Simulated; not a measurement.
# ClFH3PSSi: an energy map over angle S4–Si2–P3 and dihedral S4–Si2–P3–H6, part 2 of 2

How does the energy of ClFH3PSSi, SMILES F[Si](P)(S)Cl change over two coordinates at once? A grid of runs gives the map.

RHF/def2-SVP. Earlier steps stand in the parts before.

## Step 7: Energy over the grid

225 points were computed. Energies in kcal/mol, from the relaxed molecule at the same level:

| dihedral S4–Si2–P3–H6 (°) ↓, angle S4–Si2–P3 (°) → | 83.6 | 87.1 | 90.7 | 94.3 | 97.9 | 101.4 | 105.0 | 108.6 | 112.1 | 115.7 | 119.3 | 122.9 | 126.4 | 130.0 | 133.6 |
| --- | --- | --- | --- | --- | --- | --- | --- | --- | --- | --- | --- | --- | --- | --- | --- |
| 156 | 20.0 | 14.5 | 10.0 | 6.6 | 4.0 | 2.3 | 1.3 | 0.9 | 1.2 | 2.1 | 3.7 | 5.9 | 8.8 | 12.4 | 16.8 |
| 132 | 21.8 | 15.7 | 10.9 | 7.2 | 4.5 | 2.7 | 1.6 | 1.2 | 1.4 | 2.3 | 3.9 | 6.1 | 8.9 | 12.5 | 16.9 |
| 108 | 25.5 | 18.4 | 12.8 | 8.6 | 5.5 | 3.4 | 2.1 | 1.5 | 1.6 | 2.3 | 3.8 | 5.9 | 8.6 | 12.1 | 16.4 |
| 84 | 27.6 | 19.9 | 13.9 | 9.3 | 6.0 | 3.6 | 2.1 | 1.3 | 1.2 | 1.8 | 3.1 | 5.1 | 7.7 | 11.2 | 15.4 |
| 60 | 26.6 | 19.3 | 13.4 | 9.0 | 5.6 | 3.2 | 1.6 | 0.8 | 0.7 | 1.2 | 2.5 | 4.4 | 6.9 | 10.3 | 14.5 |
| 36 | 25.8 | 18.8 | 13.1 | 8.8 | 5.5 | 3.2 | 1.6 | 0.8 | 0.7 | 1.2 | 2.5 | 4.4 | 6.9 | 10.3 | 14.4 |
| 12 | 27.3 | 19.8 | 13.9 | 9.4 | 6.1 | 3.8 | 2.2 | 1.4 | 1.3 | 1.9 | 3.2 | 5.1 | 7.7 | 11.1 | 15.3 |
| −12 | 27.6 | 20.0 | 14.1 | 9.6 | 6.3 | 4.0 | 2.5 | 1.8 | 1.8 | 2.5 | 3.8 | 5.9 | 8.5 | 12.0 | 16.3 |
| −36 | 23.9 | 17.3 | 12.0 | 8.0 | 5.1 | 3.1 | 1.8 | 1.3 | 1.4 | 2.2 | 3.7 | 5.8 | 8.6 | 12.1 | 16.5 |
| −60 | 19.6 | 14.0 | 9.5 | 6.0 | 3.5 | 1.7 | 0.7 | 0.3 | 0.6 | 1.5 | 3.1 | 5.3 | 8.1 | 11.7 | 16.2 |
| −84 | 17.9 | 12.8 | 8.6 | 5.3 | 2.9 | 1.3 | 0.3 | 0.0 | 0.3 | 1.3 | 2.8 | 5.1 | 7.9 | 11.6 | 16.0 |
| −108 | 19.1 | 13.8 | 9.5 | 6.2 | 3.7 | 2.0 | 1.0 | 0.6 | 0.8 | 1.7 | 3.3 | 5.5 | 8.3 | 11.9 | 16.3 |
| −132 | 20.8 | 15.3 | 10.8 | 7.3 | 4.7 | 2.9 | 1.7 | 1.3 | 1.5 | 2.3 | 3.8 | 6.0 | 8.8 | 12.4 | 16.8 |
| −156 | 21.2 | 15.6 | 11.1 | 7.5 | 4.9 | 3.0 | 1.9 | 1.4 | 1.6 | 2.5 | 4.0 | 6.1 | 8.9 | 12.5 | 16.9 |
| −180 | 20.4 | 14.9 | 10.4 | 6.9 | 4.3 | 2.6 | 1.5 | 1.1 | 1.3 | 2.2 | 3.8 | 6.0 | 8.8 | 12.4 | 16.8 |

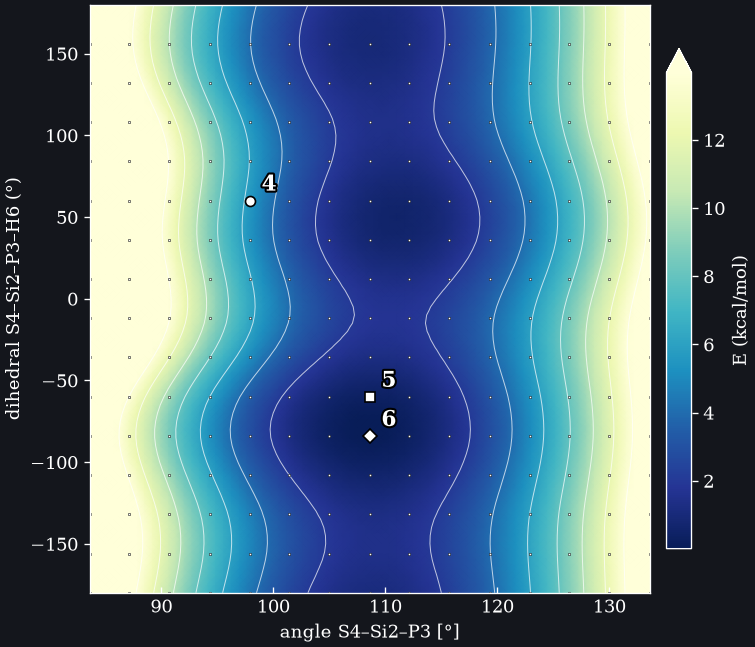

The map; numbers mark the steps of this session that print a point's run. Drawn: a smooth colour map, dots at the grid points, one colour for all values above the top of the scale. Between grid points the surface is interpolated.

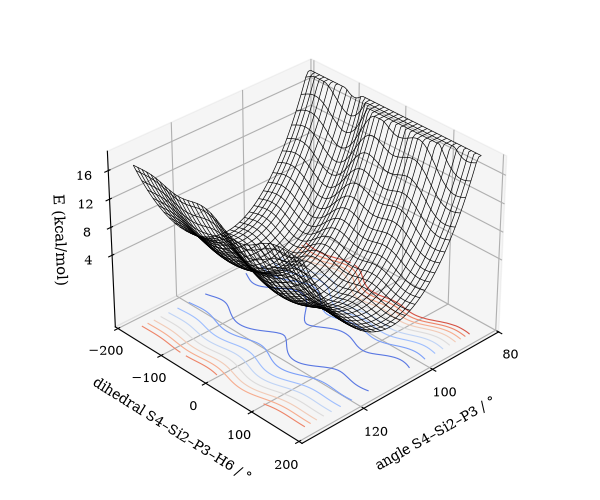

The same map in relief. In the figure: a relief with its contours projected below, the highest walls cut off. Between grid points the surface is interpolated.

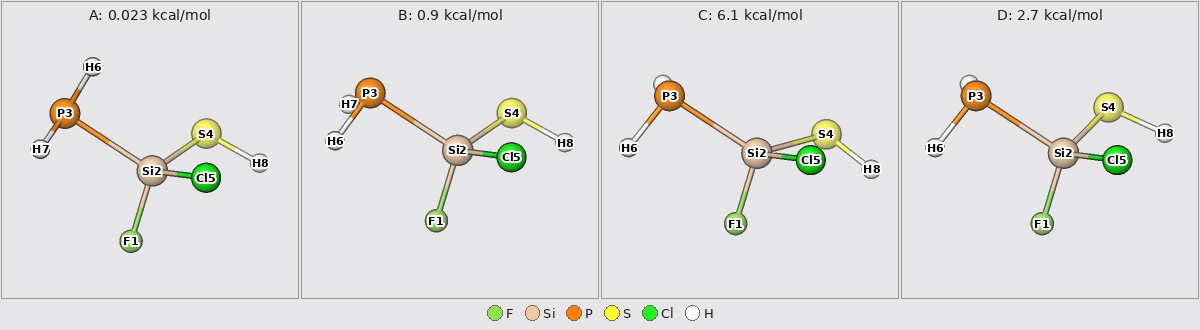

Structures on the grid, at one scale: A at (108.6°, −84°); B at (108.6°, 156°); C at (122.9°, 132°); D at (101.4°, 132°).

The largest force on an atom (eV/Å) at each point:

| dihedral S4–Si2–P3–H6 (°) ↓, angle S4–Si2–P3 (°) → | 83.6 | 87.1 | 90.7 | 94.3 | 97.9 | 101.4 | 105.0 | 108.6 | 112.1 | 115.7 | 119.3 | 122.9 | 126.4 | 130.0 | 133.6 |
| --- | --- | --- | --- | --- | --- | --- | --- | --- | --- | --- | --- | --- | --- | --- | --- |
| 156 | 2.31 | 1.97 | 1.65 | 1.33 | 1.00 | 0.69 | 0.43 | 0.41 | 0.42 | 0.64 | 0.93 | 1.22 | 1.49 | 1.76 | 2.03 |
| 132 | 2.50 | 1.98 | 1.61 | 1.29 | 0.97 | 0.66 | 0.41 | 0.37 | 0.37 | 0.66 | 0.95 | 1.23 | 1.50 | 1.77 | 2.02 |
| 108 | 2.83 | 2.22 | 1.72 | 1.31 | 0.96 | 0.66 | 0.40 | 0.33 | 0.40 | 0.68 | 0.97 | 1.25 | 1.51 | 1.77 | 2.02 |
| 84 | 2.98 | 2.35 | 1.83 | 1.40 | 1.04 | 0.72 | 0.43 | 0.30 | 0.40 | 0.67 | 0.95 | 1.22 | 1.48 | 1.74 | 1.98 |
| 60 | 2.87 | 2.28 | 1.80 | 1.39 | 1.03 | 0.73 | 0.49 | 0.34 | 0.38 | 0.64 | 0.91 | 1.18 | 1.43 | 1.69 | 1.94 |
| 36 | 2.78 | 2.22 | 1.75 | 1.36 | 1.01 | 0.71 | 0.51 | 0.36 | 0.36 | 0.63 | 0.90 | 1.17 | 1.43 | 1.68 | 1.94 |
| 12 | 2.91 | 2.29 | 1.79 | 1.37 | 1.02 | 0.71 | 0.47 | 0.32 | 0.37 | 0.65 | 0.93 | 1.20 | 1.46 | 1.72 | 1.96 |
| −12 | 2.95 | 2.30 | 1.78 | 1.35 | 0.98 | 0.67 | 0.38 | 0.25 | 0.36 | 0.66 | 0.95 | 1.23 | 1.49 | 1.76 | 2.01 |
| −36 | 2.66 | 2.10 | 1.63 | 1.26 | 0.94 | 0.62 | 0.31 | 0.13 | 0.33 | 0.64 | 0.93 | 1.22 | 1.49 | 1.76 | 2.02 |
| −60 | 2.32 | 1.94 | 1.62 | 1.30 | 0.97 | 0.65 | 0.33 | 0.04 | 0.30 | 0.61 | 0.91 | 1.21 | 1.48 | 1.75 | 2.03 |
| −84 | 2.22 | 1.92 | 1.60 | 1.28 | 0.95 | 0.64 | 0.31 | 0.01 | 0.31 | 0.62 | 0.93 | 1.22 | 1.49 | 1.77 | 2.03 |
| −108 | 2.15 | 1.85 | 1.53 | 1.22 | 0.90 | 0.58 | 0.29 | 0.11 | 0.36 | 0.66 | 0.96 | 1.25 | 1.53 | 1.80 | 2.06 |
| −132 | 2.21 | 1.81 | 1.48 | 1.17 | 0.86 | 0.57 | 0.31 | 0.24 | 0.39 | 0.69 | 0.99 | 1.28 | 1.55 | 1.82 | 2.08 |
| −156 | 2.25 | 1.83 | 1.51 | 1.20 | 0.89 | 0.58 | 0.34 | 0.32 | 0.39 | 0.68 | 0.98 | 1.27 | 1.54 | 1.81 | 2.06 |
| −180 | 2.26 | 1.91 | 1.60 | 1.28 | 0.96 | 0.65 | 0.41 | 0.39 | 0.40 | 0.66 | 0.95 | 1.24 | 1.51 | 1.78 | 2.04 |

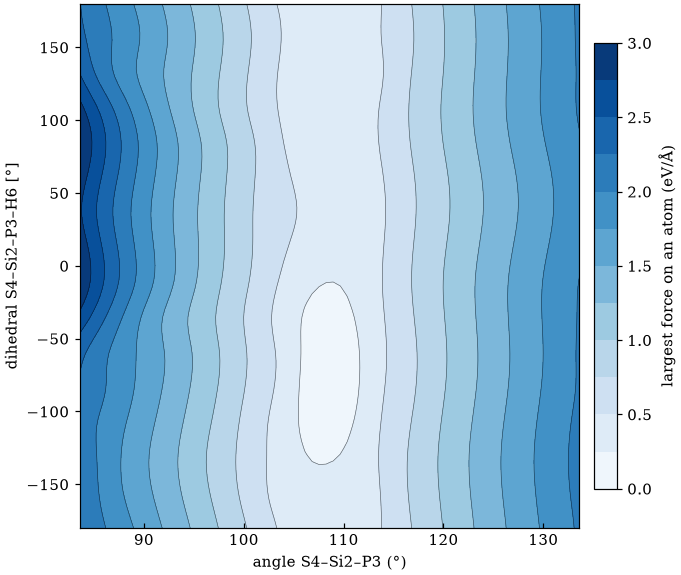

The largest force on an atom over the grid. In the figure: filled contours.

On the same grid, dipole moment (D):

| dihedral S4–Si2–P3–H6 (°) ↓, angle S4–Si2–P3 (°) → | 83.6 | 87.1 | 90.7 | 94.3 | 97.9 | 101.4 | 105.0 | 108.6 | 112.1 | 115.7 | 119.3 | 122.9 | 126.4 | 130.0 | 133.6 |
| --- | --- | --- | --- | --- | --- | --- | --- | --- | --- | --- | --- | --- | --- | --- | --- |
| 156 | 1.68 | 1.46 | 1.23 | 1.01 | 0.78 | 0.58 | 0.42 | 0.37 | 0.47 | 0.67 | 0.89 | 1.14 | 1.38 | 1.64 | 1.90 |
| 132 | 1.81 | 1.62 | 1.42 | 1.21 | 1.02 | 0.85 | 0.72 | 0.67 | 0.72 | 0.86 | 1.05 | 1.27 | 1.50 | 1.76 | 2.02 |
| 108 | 1.91 | 1.76 | 1.60 | 1.43 | 1.26 | 1.12 | 1.02 | 0.97 | 1.00 | 1.10 | 1.26 | 1.46 | 1.69 | 1.93 | 2.19 |
| 84 | 2.14 | 2.00 | 1.84 | 1.67 | 1.51 | 1.38 | 1.28 | 1.23 | 1.24 | 1.33 | 1.46 | 1.65 | 1.86 | 2.10 | 2.35 |
| 60 | 2.40 | 2.23 | 2.06 | 1.88 | 1.72 | 1.58 | 1.47 | 1.42 | 1.43 | 1.50 | 1.62 | 1.79 | 1.99 | 2.22 | 2.47 |
| 36 | 2.48 | 2.33 | 2.16 | 1.99 | 1.84 | 1.71 | 1.61 | 1.56 | 1.56 | 1.62 | 1.74 | 1.89 | 2.08 | 2.30 | 2.54 |
| 12 | 2.46 | 2.33 | 2.18 | 2.03 | 1.89 | 1.78 | 1.69 | 1.65 | 1.65 | 1.70 | 1.81 | 1.95 | 2.13 | 2.34 | 2.57 |
| −12 | 2.45 | 2.31 | 2.16 | 2.02 | 1.89 | 1.78 | 1.70 | 1.66 | 1.67 | 1.72 | 1.82 | 1.96 | 2.13 | 2.32 | 2.54 |
| −36 | 2.33 | 2.18 | 2.02 | 1.88 | 1.76 | 1.66 | 1.60 | 1.57 | 1.59 | 1.65 | 1.76 | 1.90 | 2.06 | 2.25 | 2.46 |
| −60 | 2.07 | 1.92 | 1.78 | 1.65 | 1.54 | 1.46 | 1.41 | 1.41 | 1.44 | 1.52 | 1.64 | 1.79 | 1.96 | 2.15 | 2.36 |
| −84 | 1.80 | 1.66 | 1.52 | 1.40 | 1.29 | 1.22 | 1.19 | 1.20 | 1.26 | 1.36 | 1.49 | 1.65 | 1.83 | 2.03 | 2.24 |
| −108 | 1.56 | 1.42 | 1.28 | 1.15 | 1.04 | 0.96 | 0.93 | 0.95 | 1.03 | 1.15 | 1.31 | 1.49 | 1.69 | 1.90 | 2.12 |
| −132 | 1.38 | 1.23 | 1.07 | 0.91 | 0.77 | 0.67 | 0.62 | 0.66 | 0.77 | 0.92 | 1.12 | 1.32 | 1.54 | 1.77 | 2.00 |
| −156 | 1.34 | 1.16 | 0.97 | 0.77 | 0.58 | 0.41 | 0.31 | 0.35 | 0.51 | 0.72 | 0.95 | 1.18 | 1.42 | 1.66 | 1.91 |
| −180 | 1.48 | 1.27 | 1.05 | 0.82 | 0.59 | 0.37 | 0.16 | 0.17 | 0.38 | 0.62 | 0.86 | 1.11 | 1.36 | 1.61 | 1.87 |

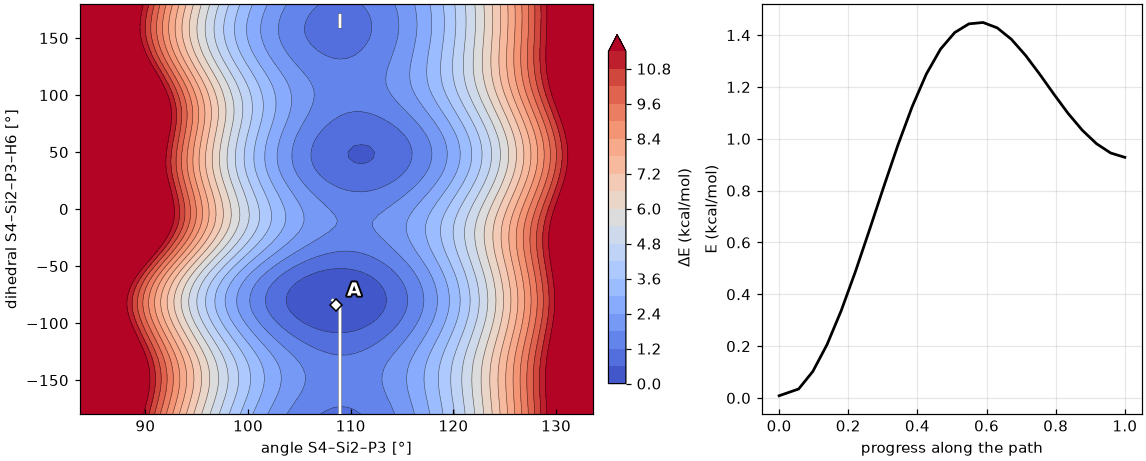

The easiest path on the interpolated surface, from A. Drawn: filled contours, a line along the lowest path, one colour for all values above the top of the scale, the energy along the path at the right. Between grid points the surface is interpolated.

## Step 8: Results

What follows sums up all 2 parts.

| quantity | value |
| --- | --- |
| lowest point | (108.6°, −84°), 0.023 kcal/mol |
| highest computed point | (83.6°, 84°), 27.6 kcal/mol above the lowest |
| largest force on an atom (eV/Å) | 0.01 at (108.6°, −84°) to 2.98 at (83.6°, 84°); 0.01 at the lowest point |
| dipole moment (D) | 0.16 at (105.0°, −180°) to 2.57 at (133.6°, 12°); 1.20 at the lowest point |
| time for the whole task | 16 min on 1 thread, shared host |

In words: The lowest computed point is at (108.6°, −84°), 0.023 kcal/mol from the relaxed molecule at the same level. There are further wells near (112.1°, 60°) (0.6 kcal/mol above the lowest at that grid point); (108.6°, 156°) (0.9 kcal/mol above the lowest at that grid point). The highest computed point, (83.6°, 84°), lies 27.6 kcal/mol above the lowest. On the interpolated surface the easiest way out of the lowest well to the well at (108.6°, 156°) passes a barrier of about 1.4 kcal/mol. Round the minimum the two coordinates are nearly uncoupled.

Hardware used for the timed run behind this: one thread of Arm Neoverse N1. The machine was shared, and the program was a development build.
